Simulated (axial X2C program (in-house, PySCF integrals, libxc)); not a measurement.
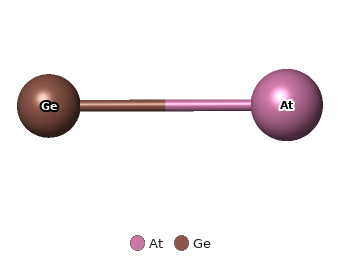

**Figure 1.** The molecule at the reference distance of 2.635 Å.

# Relativistic diatomic calculation, with input and output: AtGe

AtGe, single determinant with Ω = 1/2. Computed at this level: PBE0, two-component X2C with atomic mean-field Coulomb and Gaunt terms, At dyall-cv3z, Ge dyall-cv3z (cores contracted) (axial X2C program (in-house, PySCF integrals, libxc)).

## The input
```
{"zs": [85, 32], "q": 0, "bas": ["dyall-cv3z", "dyall-cv3z"], "levels": ["PBE0", "HF", "BP86"], "cc": true, "r0": 2.68, "thr": -1.0, "nmax": 90, "npts": 10, "nst": 2, "ntry": 6}
```

The line is the task of a batch: nuclear charges, charge, bases, the levels to run, a first guess of the distance and further settings. This report covers PBE0 with spin-orbit coupling. The log is that of the reference distance 2.635 Å.

Hardware: 1 thread of Arm Neoverse V1, 24 GiB of memory available, shared host.

The run was one of a batch that the task file lists, launched with:
```bash
python <driver script> task.json out
```

## Output
```
two-component X2C + atomic mean field  PBE0
basis functions 256  fitting functions 1434  grid points 5804
iter        total energy     max residual
   1     -24982.188680515     1.52e+01
   2     -24982.661212547     2.33e-01
   3     -24982.662291733     5.01e-02
   4     -24982.663588535     6.01e-02
   5     -24982.663686932     4.25e-03
   6     -24982.663803056     1.61e-02
   7     -24982.663814839     5.39e-03
   8     -24982.663816560     3.51e-04
   9     -24982.663816592     3.28e-04
  10     -24982.663816603     4.02e-05
  11     -24982.663816604     6.94e-05
  12     -24982.663816605     2.62e-06
converged
one-electron -35219.79285932  Coulomb 10215.65217905  exact exchange -123.31599262  xc functional -377.76255047  nuclear repulsion 546.24744353  atomic mean-field constant -23.69203677
```

## The points of the curve

```tsv
R (Å)	E (hartree)	dipole (D; origin at the first atom, positive when the second is positive)	highest filled (eV)	lowest empty (eV)
2.292	−24982.635851	−0.99	−4.69	−2.59
2.398	−24982.652500	−0.54	−4.85	−2.76
2.477	−24982.659457	−0.20	−4.97	−2.88
2.556	−24982.662943	0.14	−5.08	−3.00
2.635	−24982.663817	0.48	−5.19	−3.11
2.727	−24982.662398	0.86	−5.31	−3.24
2.819	−24982.659114	1.24	−5.43	−3.36
2.938	−24982.653089	1.69	−5.56	−3.51
3.083	−24982.644172	2.22	−5.71	−3.68
```

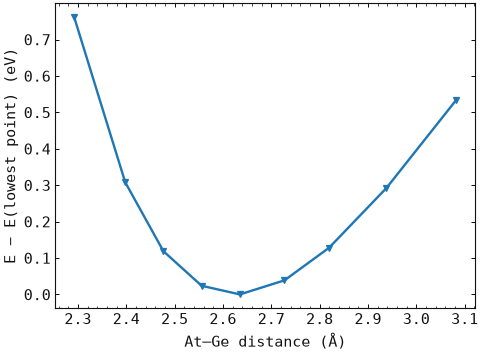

**Figure 2.** Energy at 9 bond lengths, for one set of occupations held fixed; the line joins the points. A polynomial of degree 6 through 9 points gives rₑ = 2.627 Å, ωₑ = 208.3 cm⁻¹, ωₑxₑ = 0.44 cm⁻¹ and Bₑ = 0.04468 cm⁻¹. The minimum lies 2.38 eV below At + Ge, each computed as one determinant at the same level.

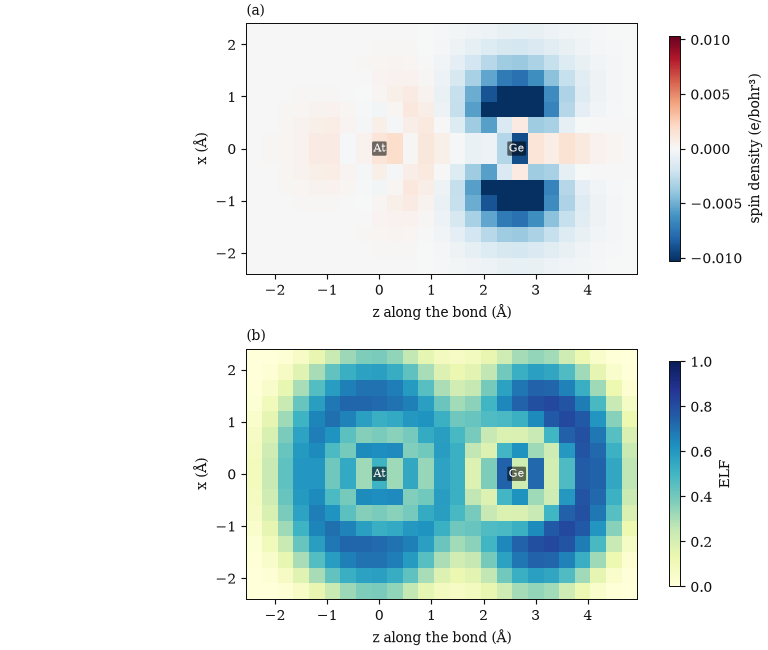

**Figure 3.** (a) spin density; (b) electron localisation function, in a plane that holds the axis, at 2.63 Å, on points 0.3 Å apart (one half computed, the other mirrored); the structure near the nuclei is finer than these points.

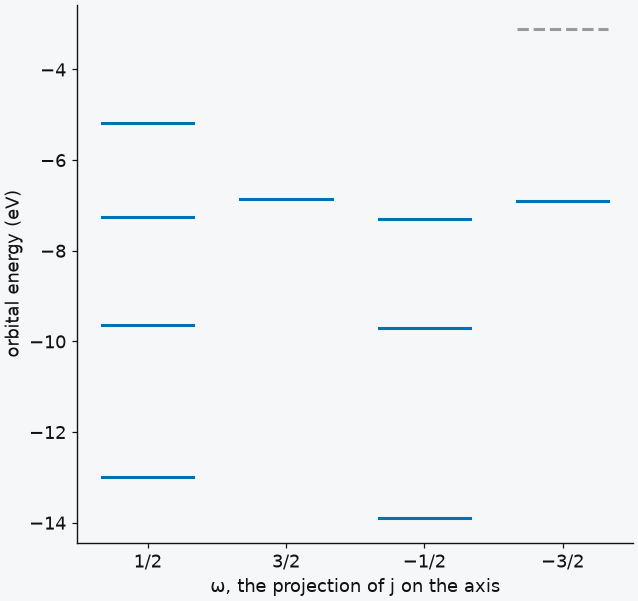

**Figure 4.** Orbital energies near the frontier at 2.63 Å, filled (solid) and empty (dashed). The highest filled spinor (1/2; 86 % Ge p, 10 % At p) lies at −5.19 eV, the lowest empty one (−3/2; 78 % Ge p, 17 % At p) at −3.11 eV.

## Results in brief

- outcome: converged
- bond length rₑ: 2.627 Å
- ωₑ: 208.3 cm⁻¹
- energy at the minimum: −24982.66383 hartree
- depth below the fragments: 2.38 eV
- wall time: 28 s
- peak memory: 0.84 GiB

## Notes

To bear in mind: 9 of the 10 points asked for were kept.
